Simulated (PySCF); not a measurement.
CH₇AlGeO₃Si (triplet)

The calculation's input:

```
{"job": {"kind": "epr"}, "charge": 0, "multiplicity": 3}
Ge    -1.598325     0.021205     1.628344
C     -0.495676    -1.653328     1.437128
Si     0.312915    -1.566156    -0.255744
O     -0.669761     1.445186     1.108469
Al    -0.034624     1.758842    -0.458034
O     -1.018488     1.547793    -1.828064
O      1.461676     2.550740    -0.631905
H     -1.187389    -2.507637     1.494280
H      0.221227    -1.716022     2.270446
H      0.930320    -0.194642    -0.433286
H     -0.683094    -1.779191    -1.338289
H      1.456716    -2.522074    -0.388240
H     -0.739877     1.844424    -2.696129
H      2.037994     2.756345     0.105341
```

Command:

```sh
OMP_NUM_THREADS=1 python cluster_run.py task.json out
```

Geometry: PBE0-D3(BJ)/def2-SVP.

Theory: PySCF, UKS B3LYP, IGLO-III on Al C O Si, def2-TZVP-core on Ge, pcH-1 on H, non-relativistic, mean-field spin-orbit, GIAO.

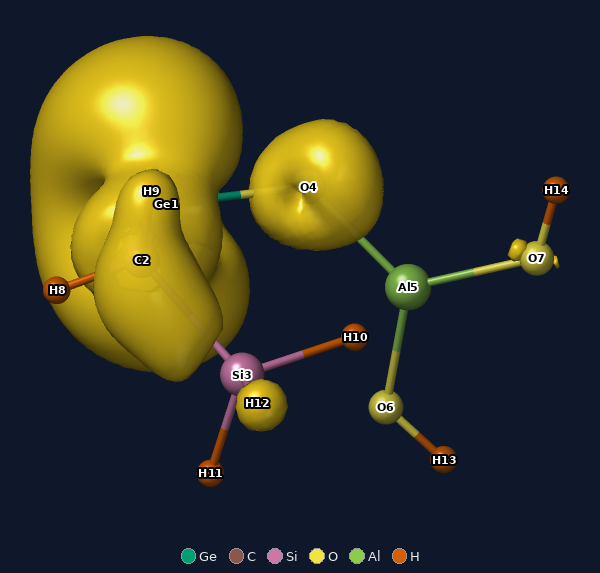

Figure 1. Isosurfaces of the spin density (α minus β) at +0.02 (yellow) and −0.02 e/Å³ (cyan), seen at a tilt.

> Which atoms carry the spin?

The unpaired spin (2 electrons) lies mostly on Ge1 (about 1.4), C2 (about 0.3), O4 (about 0.2) and Si3 (about 0.1), in electrons by Hirshfeld's partition.

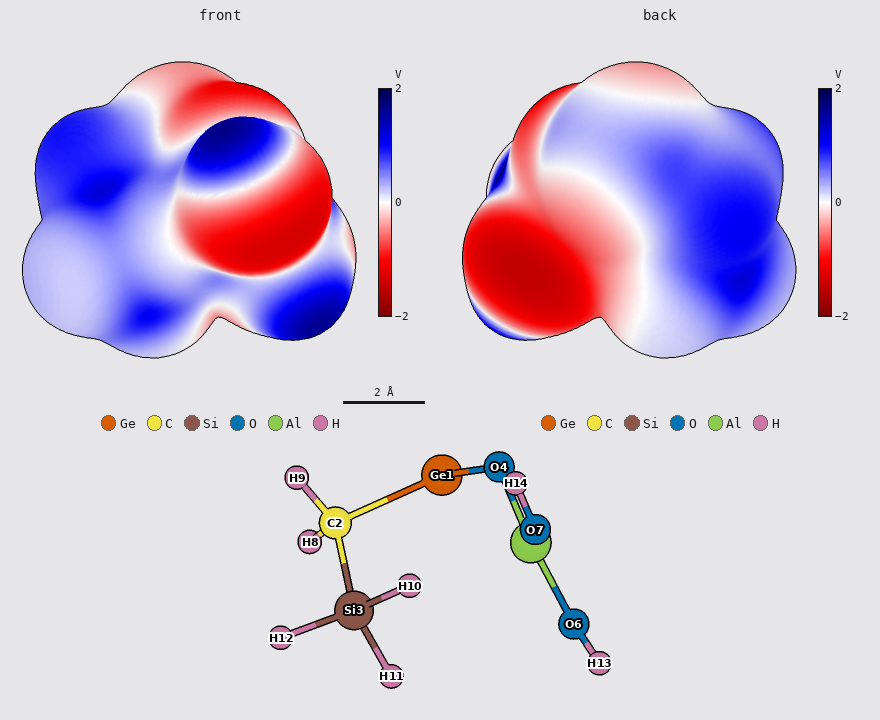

Figure 2. The molecular electrostatic potential painted on the density surface at 0.001 e/bohr³, seen from the front and from behind; the colour scale runs from red (negative) to blue (positive). The bare structure is drawn below in the same view.

> Where is the surface potential most negative and most positive?

The most negative region (about −1.5 V) lies over O6, the most positive (about +1.6 V) over Al5, H13 and H14. O6 is the likeliest acceptor of a hydrogen bond.

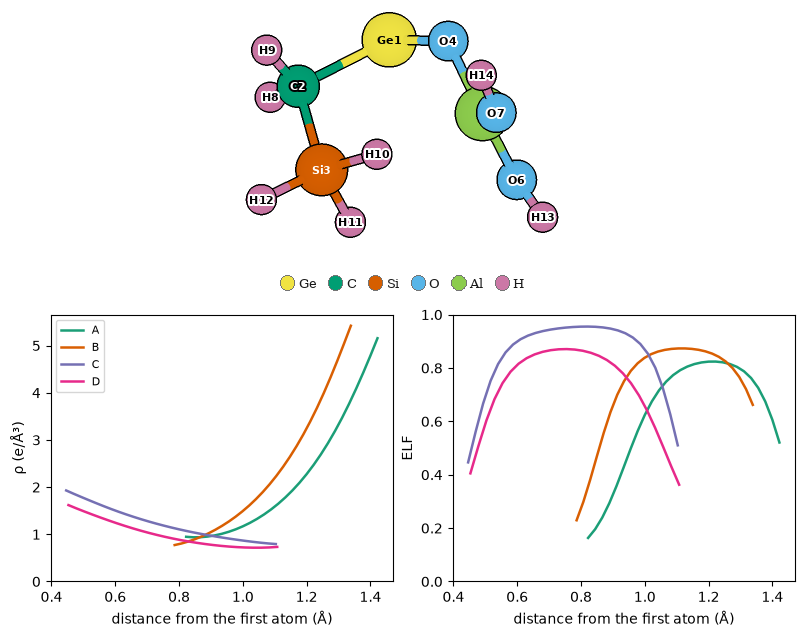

Figure 3. Total electron density and electron localisation function along straight lines between neighbouring atoms. The curves leave out the atomic cores. The structure is drawn too.

> Which curve belongs to which contact (Al–O, C–Ge, C–Si and Ge–O)? The first atom named is at distance zero.

Curve A: Ge–O (1.78 Å): ρ at the midpoint is about 0.95 e/Å³; the ELF peaks at about 0.80 in the valence shell of O, 0.6 Å from its nucleus, and is about 0.30 at the midpoint. Curve B: Al–O (1.70 Å): ρ is about 0.9 e/Å³ halfway; the ELF peaks at about 0.85 in the valence shell of O, 0.6 Å from its nucleus, and is about 0.45 at the midpoint. Curve C: C–Si (1.88 Å): ρ is about 0.93 e/Å³ halfway; the ELF peaks at about 0.95 between the atoms, as expected for localised, covalent bonding. Curve D: C–Ge (2.01 Å): ρ is about 0.72 e/Å³ halfway; the ELF peaks at about 0.85 in the valence shell of C, 0.8 Å from its nucleus, and is about 0.65 at the midpoint.

Timing: the PySCF run behind this (14 atoms in its input) needed 10 min of wall time on one thread of Arm Neoverse V1, with a peak memory of 1.8 GiB. The host was shared, so the time is rough.
